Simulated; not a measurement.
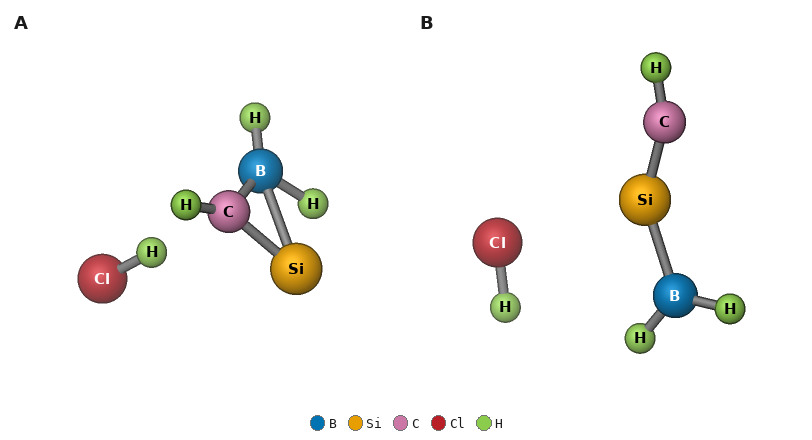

2 stationary structures of one formula. Geometries: PBE0-D4/def2-TZVP. Electronic energies: r2SCAN-D4/def2-TZVPP, without zero-point energy. No frequency run is at hand to confirm each as a minimum. Each is one conformer, not always the lowest.

**Rank them by energy, lowest first.**

A is lowest (C1); B lies 3.021 eV above it (Cs).

Give E(B) − E(A) in eV at these levels too: r2SCAN-D4/def2-TZVPP; B3LYP-D4/def2-TZVPP; PBE0-D4/def2-TZVPP; PBE-D4/def2-TZVPP; RHF-CCSD(T) (frozen core)/def2-TZVPP; ωB97M-V/def2-TZVPP; PBE0-D4/def2-TZVP.

```json
{"level": "r2SCAN-D4/def2-TZVPP", "E(B) − E(A) (eV)": "+3.021"}
{"level": "B3LYP-D4/def2-TZVPP", "E(B) − E(A) (eV)": "+3.018"}
{"level": "PBE0-D4/def2-TZVPP", "E(B) − E(A) (eV)": "+3.250"}
{"level": "PBE-D4/def2-TZVPP", "E(B) − E(A) (eV)": "+2.981"}
{"level": "RHF-CCSD(T) (frozen core)/def2-TZVPP", "E(B) − E(A) (eV)": "+2.860"}
{"level": "ωB97M-V/def2-TZVPP", "E(B) − E(A) (eV)": "+3.393"}
{"level": "PBE0-D4/def2-TZVP", "E(B) − E(A) (eV)": "+3.253"}
```

Cost: 14 timed runs behind this (inputs of 8 atoms) took 2.1 s to 2.9 min of wall time each (median 5 s), on 2 threads of Arm Neoverse V2. The hosts were shared with other jobs. The program was a development build.
